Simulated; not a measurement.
# Layer-resolved density of states of N/Nb(110)

The density of states of N/Nb(110), projected onto the atoms of each layer (PBE, 6 × 6 k-points in the plane). Symbols along the top name the layers, the dashed line is the Fermi level. The brightest or darkest 1 % of values share one colour.

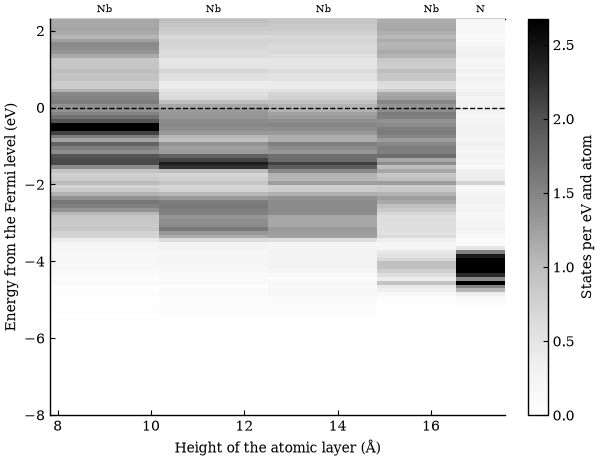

The filled N states in this window gather around −4.2 eV: 76 % of them lie within 0.75 eV of it. Within 1 eV of the Fermi level the Nb layer at 9.0 Å has the most states, 1.51 per eV and atom, and the N layer at 17.1 Å (one atom a cell, where full layers have four) the fewest, 0.28. There is one N atom to 30.8 Å² of surface. N sits on the upper face alone, in hollows; whether it would rather sit elsewhere isn't told here. The lower face is bare. Only some of the empty bands were computed, so the map stops below the last of them and may lack states near its top.

The run (relaxation of atoms and DOS, PBE, Nb16N, 17 atoms, k-mesh 6×6×1, cutoff 420 eV) took 7.1 min on 4 threads of Arm Neoverse V1, shared host.
